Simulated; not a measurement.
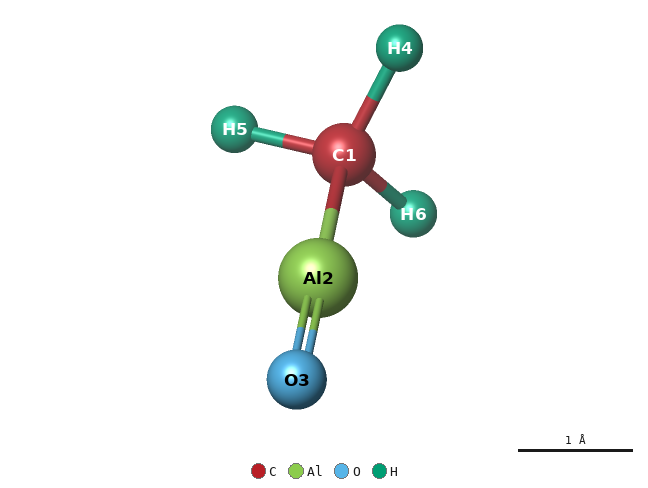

Numbered structure. The computed structure is the end point of a PBE0-D4/def2-TZVP optimisation. No frequency run is at hand to confirm it as a minimum.

What is the geometry at Al2?

Al2 has 2 neighbours (C1 at 1.93, O3 at 1.60 Å); the arrangement is linear.

How are the neighbours of atom 1 arranged?

C1 has 4 neighbours (Al2 at 1.93, H4 at 1.09, H5 at 1.09, H6 at 1.09 Å); the arrangement is tetrahedral.

Run time: the PBE0-D4/def2-TZVP relaxation behind this (6 atoms in its input) took 6 s of wall time on 2 threads of Intel Xeon Platinum 8488C. The host was shared with other jobs. The program was a development build.
